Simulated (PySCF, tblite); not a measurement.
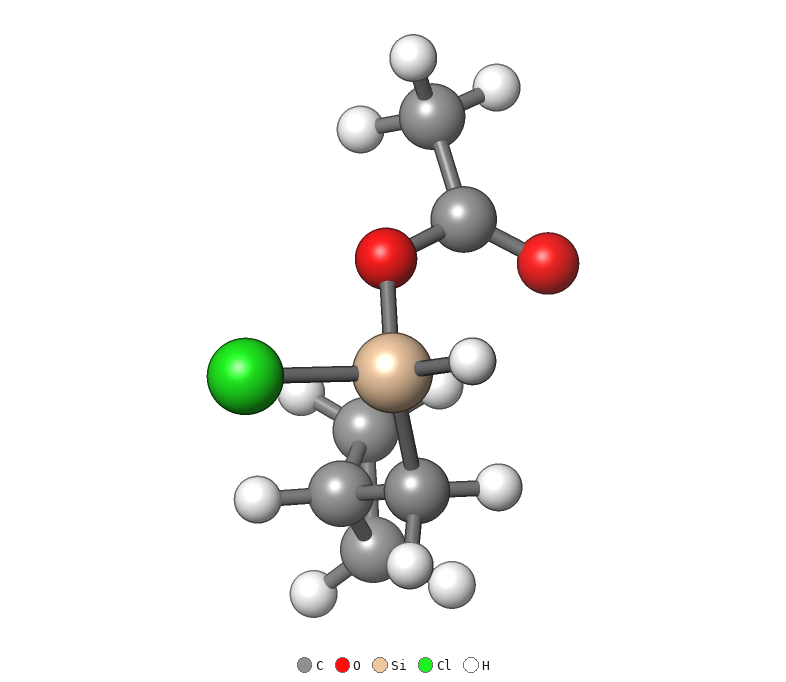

The picture shows a molecular structure as a ball-and-stick model. Every bond is drawn as one stick, whatever its order.

The geometry was computed by an optimisation with GFN2-xTB. A GFN2-xTB frequency run at this geometry shows a minimum.

Give the formula.

Answer. C6H11ClO2Si, 21 atoms: 6 carbon, 11 hydrogen, 1 chlorine, 2 oxygen and 1 silicon.

What is the point group of this geometry?

Answer. C1.

Count the bonded pairs by element.

Answer. 10 C–H, 5 C–C, 2 C–O, 1 O–Si, 1 Cl–Si, 1 C–Si, 1 Si–H.

More results for the same structure follow; atom numbers are the same in all pictures, views and colours differ.

## Electronic properties

A GFN2-xTB frequency run at this geometry shows a minimum. Properties computed with PBE0/pcSseg-1, gas phase (PySCF 2.14.0).

Computed properties:

- dipole moment: 1.01 D
- HOMO energy (Kohn–Sham orbital): −7.86 eV
- LUMO energy (Kohn–Sham orbital): −0.08 eV
- HOMO–LUMO gap: 7.78 eV

## Charges

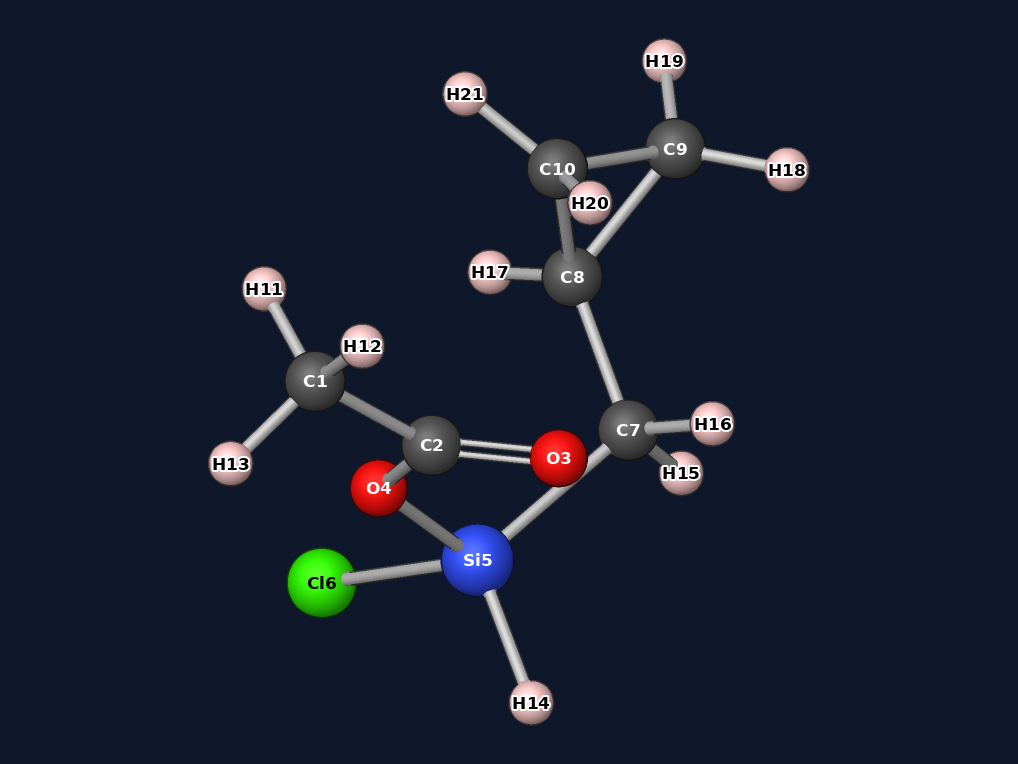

The questions are on Hirshfeld charges. A GFN2-xTB frequency run at this geometry shows a minimum. Method: PBE0/pcSseg-1, gas phase (PySCF 2.14.0).

Give the Hirshfeld charges atom by atom.

```json
{"atom": "C1", "value (e)": "−0.12"}
{"atom": "C2", "value (e)": "0.23"}
{"atom": "O3", "value (e)": "−0.25"}
{"atom": "O4", "value (e)": "−0.19"}
{"atom": "Si5", "value (e)": "0.42"}
{"atom": "Cl6", "value (e)": "−0.11"}
{"atom": "C7", "value (e)": "−0.16"}
{"atom": "C8", "value (e)": "−0.04"}
{"atom": "C9", "value (e)": "−0.09"}
{"atom": "C10", "value (e)": "−0.10"}
{"atom": "H11", "value (e)": "0.06"}
{"atom": "H12", "value (e)": "0.06"}
{"atom": "H13", "value (e)": "0.06"}
{"atom": "H14", "value (e)": "−0.07"}
{"atom": "H15", "value (e)": "0.04"}
{"atom": "H16", "value (e)": "0.05"}
{"atom": "H17", "value (e)": "0.04"}
{"atom": "H18", "value (e)": "0.05"}
{"atom": "H19", "value (e)": "0.05"}
{"atom": "H20", "value (e)": "0.04"}
{"atom": "H21", "value (e)": "0.05"}
```

## Bond orders

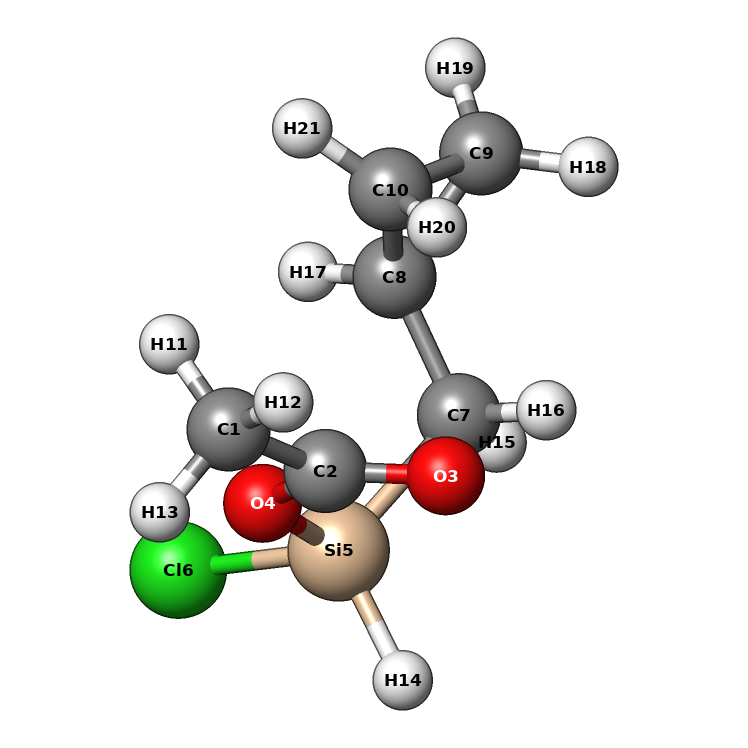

Every bond is drawn as one stick. A GFN2-xTB frequency run at this geometry shows a minimum. Method: PBE0/pcSseg-1 (PySCF 2.14.0).

List the Mayer bond orders of C1–C2, C2–O3, C2–O4, O4–Si5, Si5–Cl6, Si5–C7, C7–C8, C8–C9, C8–C10, C9–C10 (bonds between heavy atoms, one of each equivalent set).

```json
{"bond": "C1–C2", "Mayer order": "1.01", "length (Å)": "1.500"}
{"bond": "C2–O3", "Mayer order": "1.95", "length (Å)": "1.200"}
{"bond": "C2–O4", "Mayer order": "1.05", "length (Å)": "1.333"}
{"bond": "O4–Si5", "Mayer order": "0.84", "length (Å)": "1.661"}
{"bond": "Si5–Cl6", "Mayer order": "1.01", "length (Å)": "2.003"}
{"bond": "Si5–C7", "Mayer order": "0.91", "length (Å)": "1.904"}
{"bond": "C7–C8", "Mayer order": "1.01", "length (Å)": "1.516"}
{"bond": "C8–C9", "Mayer order": "0.97", "length (Å)": "1.499"}
{"bond": "C8–C10", "Mayer order": "0.95", "length (Å)": "1.498"}
{"bond": "C9–C10", "Mayer order": "0.98", "length (Å)": "1.500"}
```

The geometry is semi-empirical. Around Si such bond lengths and angles can be off by a tenth of an ångström or more and by several degrees, and values that hang on the shape move with them.

Wall time with 21 atoms in the input: PBE0/pcSseg-1 NMR shielding in PySCF, 58 s, on one thread of Arm Neoverse V2. The hosts were shared, so the times are rough.
